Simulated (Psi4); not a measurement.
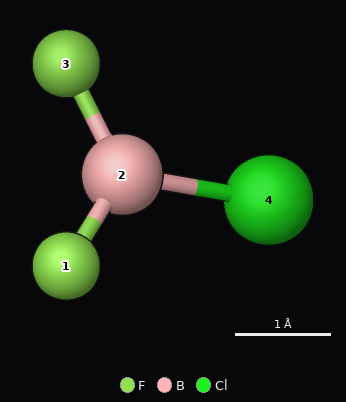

Fig. 1: The structure as given in the input (ball-and-stick view, seen at a tilt; atoms are numbered from 1 in the order of the input).

# BClF₂: single-point calculation

BClF₂, SMILES FB(F)Cl, computed with r2SCAN/def2-SVP, RKS (Psi4 1.11).

The geometry comes from this level: PBE0-D4/def2-TZVP.

The program's output
```
=> Loading Basis Set <=

    Name: DEF2-SVP
    Role: ORBITAL
    Keyword: BASIS

         ---------------------------------------------------------
                                   SCF
                              RKS Reference
                        1 Threads,   1525 MiB Core
         ---------------------------------------------------------

  ==> Geometry <==

    Molecular point group: c1
    Full point group: C1

    Geometry (in Angstrom), charge = 0, multiplicity = 1:

       Center              X                  Y                   Z               Mass
    ------------   -----------------  -----------------  -----------------  -----------------
         F           -0.441377764839    -1.321689954871    -0.719852828738    18.998403162730
         B           -0.334777764839    -0.108689954871    -0.235552828738    11.009305360000
         F           -1.279277764839     0.762710045129    -0.491252828738    18.998403162730
         CL           1.040222235161     0.337910045129     0.732147171262    34.968852682000

  Running in c1 symmetry.

  Rotational constants: A =      0.34803  B =      0.15670  C =      0.10805 [cm^-1]
  Rotational constants: A =  10433.74377  B =   4697.87926  C =   3239.33978 [MHz]
  Nuclear repulsion =  142.136300753478139

  Charge       = 0
  Multiplicity = 1
  Electrons    = 40
  Nalpha       = 20
  Nbeta        = 20

  ==> Algorithm <==

  SCF Algorithm Type is DF.
  DIIS enabled.
  MOM disabled.
  Fractional occupation disabled.
  Guess Type is SAD.
  Energy threshold   = 1.00e-06
  Density threshold  = 1.00e-06
  Integral threshold = 1.00e-12

  ==> Primary Basis <==

  Basis Set: DEF2-SVP
    Blend: DEF2-SVP
    Number of shells: 26
    Number of basis functions: 60
    Number of Cartesian functions: 64
    Spherical Harmonics?: true
    Max angular momentum: 2

  ==> DFT Potential <==

   => LibXC <=

    Version 7.1.2

   => Composite Functional: R2SCAN <=

    r2SCAN Meta-GGA XC Functional  (0.1021/acs.jpclett.0c02405)

    Deriv               =              1
    GGA                 =           TRUE
    Meta                =           TRUE

    Exchange Hybrid     =          FALSE
    MP2 Hybrid          =          FALSE

   => Exchange Functionals <=

    1.0000   XC_MGGA_X_R2SCAN

   => Correlation Functionals <=

    1.0000   XC_MGGA_C_R2SCAN

   => LibXC Density Thresholds  <==

    XC_MGGA_C_R2SCAN:  1.00E-15
    XC_MGGA_X_R2SCAN:  1.00E-11

   => Molecular Quadrature <=

    Radial Scheme          =       TREUTLER
    Pruning Scheme         =           NONE
    Nuclear Scheme         =       TREUTLER

    Blocking Scheme        =         OCTREE
    BS radius alpha        =              1
    Pruning alpha          =              1
    Radial Points          =             75
    Spherical Points       =            302
    Total Points           =          86307
    Total Blocks           =            711
    Max Points             =            256
    Max Functions          =             58
    Weights Tolerance      =       1.00E-15

   => Loading Basis Set <=

    Name: (DEF2-SVP AUX)
    Role: JKFIT
    Keyword: DF_BASIS_SCF

  ==> Integral Setup <==

  DFHelper Memory: AOs need 0.011 GiB; user supplied 0.814 GiB.
  SCF_SUBTYPE=INCORE selected. In-core MEM_DF algorithm will be used.
  Using in-core AOs.

  ==> MemDFJK: Density-Fitted J/K Matrices <==

    J tasked:                   Yes
    K tasked:                    No
    wK tasked:                   No
    Memory [MiB]:               833
    Algorithm:                 Core
    Schwarz Cutoff:           1E-12
    Mask sparsity (%):       1.5000
    Fitting Condition:        1E-10

   => Auxiliary Basis Set <=

  Basis Set: (DEF2-SVP AUX)
    Blend: DEF2-UNIVERSAL-JKFIT
    Number of shells: 113
    Number of basis functions: 357
    Number of Cartesian functions: 430
    Spherical Harmonics?: true
    Max angular momentum: 4

  Cached 100.0% of DFT collocation blocks in 0.303 [GiB].

  Minimum eigenvalue in the overlap matrix is 2.0254840355E-02.
  Reciprocal condition number of the overlap matrix is 5.6900232694E-03.
    Using symmetric orthogonalization.

  ==> Pre-Iterations <==

  SCF Guess: Superposition of Atomic Densities via on-the-fly atomic UHF (no occupation information).

   -------------------------
    Irrep   Nso     Nmo
   -------------------------
     A         60      60
   -------------------------
    Total      60      60
   -------------------------

  ==> Iterations <==

                           Total Energy        Delta E     RMS |[F,P]|

   @DF-RKS iter SAD:  -684.16544114417206   -6.84165e+02   0.00000e+00
   @DF-RKS iter   1:  -684.38510800514189   -2.19667e-01   7.61933e-03 ADIIS/DIIS
   @DF-RKS iter   2:  -684.32235825036673    6.27498e-02   1.06970e-02 ADIIS/DIIS/DAMP=30%
   @DF-RKS iter   3:  -683.82289440291925    4.99464e-01   1.14153e-03 ADIIS/DIIS/DAMP=30%
   @DF-RKS iter   4:  -684.27786839782345   -4.54974e-01   1.55420e-03 ADIIS/DIIS/DAMP=30%
   @DF-RKS iter   5:  -684.37606007817965   -9.81917e-02   8.10331e-04 ADIIS/DIIS/DAMP=30%
   @DF-RKS iter   6:  -684.41878280769674   -4.27227e-02   5.50637e-04 ADIIS/DIIS/DAMP=30%
   @DF-RKS iter   7:  -684.42240214231799   -3.61933e-03   2.68178e-04 ADIIS/DIIS/DAMP=30%
   @DF-RKS iter   8:  -684.43539609481604   -1.29940e-02   1.00052e-04 ADIIS/DIIS/DAMP=30%
   @DF-RKS iter   9:  -684.44915040911235   -1.37543e-02   7.77739e-05 DIIS/DAMP=30%
   @DF-RKS iter  10:  -684.45099123865907   -1.84083e-03   4.42387e-05 DIIS/DAMP=30%
   @DF-RKS iter  11:  -684.45255494186563   -1.56370e-03   2.60306e-05 DIIS/DAMP=30%
   @DF-RKS iter  12:  -684.45202196273124    5.32979e-04   1.38238e-05 DIIS/DAMP=30%
   @DF-RKS iter  13:  -684.45521033812702   -3.18838e-03   1.08228e-05 DIIS/DAMP=30%
   @DF-RKS iter  14:  -684.45426913281926    9.41205e-04   3.61344e-06 DIIS/DAMP=30%
   @DF-RKS iter  15:  -684.45411676518302    1.52368e-04   2.92965e-06 DIIS/DAMP=30%
   @DF-RKS iter  16:  -684.45451939341399   -4.02628e-04   5.51512e-07 DIIS/DAMP=30%
   @DF-RKS iter  17:  -684.45449366943808    2.57240e-05   5.48355e-07 DIIS/DAMP=30%
   @DF-RKS iter  18:  -684.45449394118896   -2.71751e-07   3.25018e-07 DIIS/DAMP=30%
  Energy and wave function converged.

  ==> Post-Iterations <==

   Electrons on quadrature grid:
      Ntotal   =   40.0000065334 ; deviation = 6.533e-06

    Orbital Energies [Eh]
    ---------------------

    Doubly Occupied:

       1A   -101.191526     2A    -24.531082     3A    -24.531009
       4A     -9.392599     5A     -7.140876     6A     -7.134988
       7A     -7.133204     8A     -6.800091     9A     -1.202879
      10A     -1.174690    11A     -0.822631    12A     -0.553063
      13A     -0.518407    14A     -0.485928    15A     -0.476276
      16A     -0.417294    17A     -0.403287    18A     -0.391130
      19A     -0.332878    20A     -0.316097

    Virtual:

      21A     -0.019060    22A      0.053623    23A      0.154037
      24A      0.177332    25A      0.218438    26A      0.272928
      27A      0.395547    28A      0.405663    29A      0.609153
      30A      0.628119    31A      0.711131    32A      0.716323
      33A      0.735457    34A      0.748341    35A      0.887858
      36A      0.912147    37A      1.031027    38A      1.072066
      39A      1.171287    40A      1.196079    41A      1.216019
      42A      1.238351    43A      1.287699    44A      1.309822
      45A      1.331365    46A      1.467527    47A      1.512908
      48A      1.513362    49A      1.683209    50A      1.828737
      51A      3.003987    52A      3.009852    53A      3.019738
      54A      3.056184    55A      3.184271    56A      3.261168
      57A      3.392518    58A      3.636131    59A      3.781621
      60A      3.883382

    Final Occupation by Irrep:
              A
    DOCC [    20 ]
    NA   [    20 ]
    NB   [    20 ]

  @DF-RKS Final Energy:  -684.45449394118896

   => Energetics <=

    Nuclear Repulsion Energy =            142.1363007534781389
    One-Electron Energy =               -1229.2929604970538549
    Two-Electron Energy =                 455.8877382037781558
    DFT Exchange-Correlation Energy =     -53.1855724013913047
    Empirical Dispersion Energy =           0.0000000000000000
    VV10 Nonlocal Energy =                  0.0000000000000000
    Total Energy =                       -684.4544939411889573

Computation Completed

Properties will be evaluated at   0.000000,   0.000000,   0.000000 [a0]

Properties computed using the SCF density matrix

 Multipole Moments:

 ------------------------------------------------------------------------------------
     Multipole            Electronic (a.u.)      Nuclear  (a.u.)        Total (a.u.)
 ------------------------------------------------------------------------------------

 L = 1.  Multiply by 2.5417464519 to convert [e a0] to [Debye]
 Dipole X            :         -0.9462780            0.9901965            0.0439185
 Dipole Y            :         -0.3070556            0.3216348            0.0145792
 Dipole Z            :         -0.6657967            0.6969061            0.0311094
 Magnitude           :                                                    0.0557601

 ------------------------------------------------------------------------------------

	total time  =          5 seconds =       0.08 minutes
```

Standard output
```
r2scan energy: -684.4544939412 Eh
```

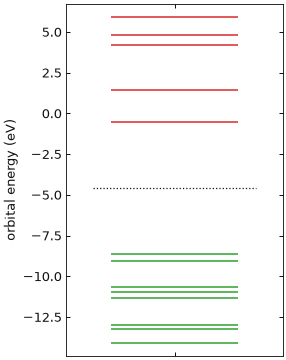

Fig. 2: Orbital energies near the frontier; the dotted line parts filled from empty levels, and levels within 0.02 eV of each other stand side by side. Highest filled −8.60 eV, lowest empty −0.52 eV, 8.08 eV apart.

This output came from the following input.

Input file (job.py)
```python
import psi4

psi4.set_memory(1600000000)
psi4.set_num_threads(1)
psi4.core.set_output_file('output.dat', False)

geom = psi4.geometry("""
F     -0.173700    -1.254300    -0.546300
B     -0.067100    -0.041300    -0.062000
F     -1.011600     0.830100    -0.317700
Cl     1.307900     0.405300     0.905700
units angstrom
symmetry c1
""")

psi4.set_options(dict(basis='def2-SVP', reference='rks', scf_type='df', damping_percentage=30))

result = psi4.energy("r2scan")
print(f'r2scan energy: {result:.10f} Eh')
```

Command:
```bash
python job.py
```

Results in brief

- outcome: converged
- total energy: −684.454494 hartree
- basis functions: 60
- HOMO: −8.60 eV
- LUMO: −0.52 eV
- dipole moment: 0.14 D
- hardware: 1 thread of INTEL XEON PLATINUM @ 2.30GHz (Emerald Rapids), 24 GiB of memory available, shared host
- wall time: 5.7 s
- peak memory: 0.52 GiB
